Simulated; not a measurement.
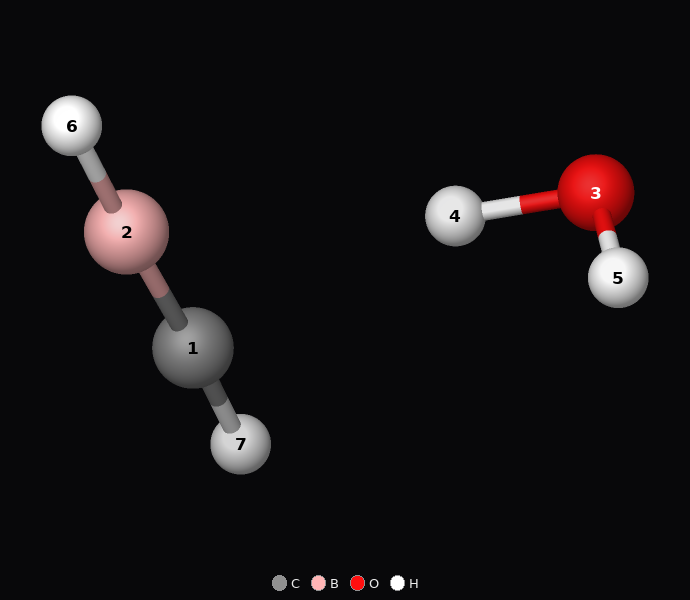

Atoms carry their numbers in the input. Charge −1, singlet. Computed geometry: PBE0-D4/def2-TZVPD optimisation. No frequency run is at hand to confirm it as a minimum.

Give the bond lengths.

| bond | length (Å) |
| --- | --- |
| C1–B2 | 1.323 |
| C1–H7 | 1.071 |
| B2–H6 | 1.185 |
| O3–H4 | 0.997 |
| O3–H5 | 0.960 |

Time and hardware: the PBE0-D4/def2-TZVPD run behind this (7 atoms in its input) needed 21 s on 2 threads of Arm Neoverse V2. The host was shared with other jobs. The program was a development build.
